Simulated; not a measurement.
# Electron bands of In₂Te₃

A single layer of In₂Te₃ with a hexagonal cell, 7.4 Å from its lowest to its highest nuclei; a = 4.405 Å in the plane. These bands were taken from a PBE calculation with spin–orbit coupling by the program (a plane-wave cutoff of 420 eV and 6 × 6 × 1 k-points). Dots are the computed points. Zero is the top of the valence band.

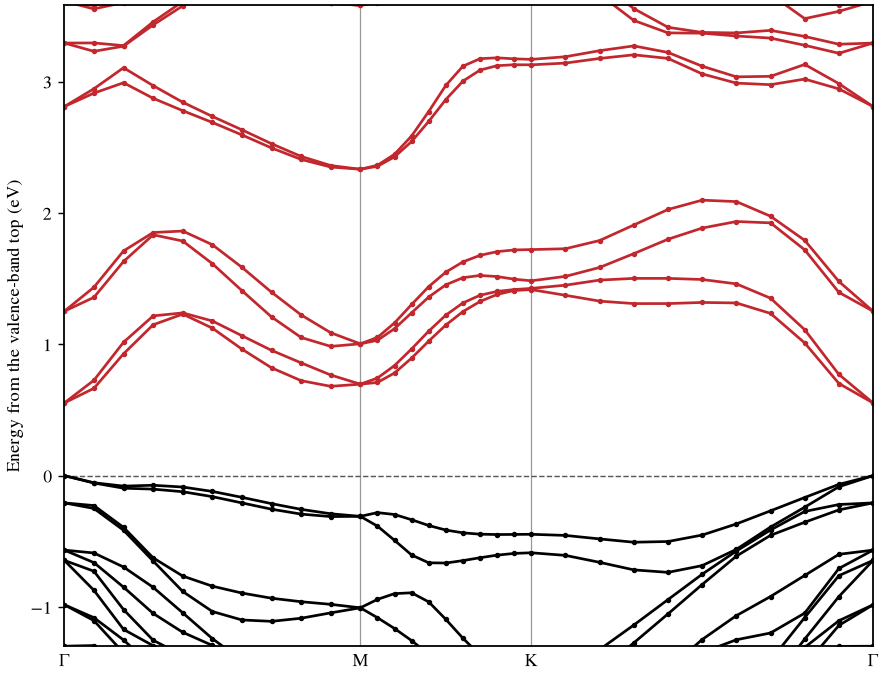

## Read from the plot

1. Where on the path does the valence band peak?
2. Where does the lowest empty state lie?
3. Is the gap on this path direct, and how large is it?

## Answers

1. At Γ.
2. At Γ.
3. Direct, 0.55 eV.

PBE as a rule gives too small a gap, so the measured one is probably larger.

Run time: 2.2 min on 4 threads of Arm Neoverse V2, shared host (SCF and bands, PBE, spin-orbit, In2Te3, 5 atoms, k-mesh 6×6×1, cutoff 420 eV).
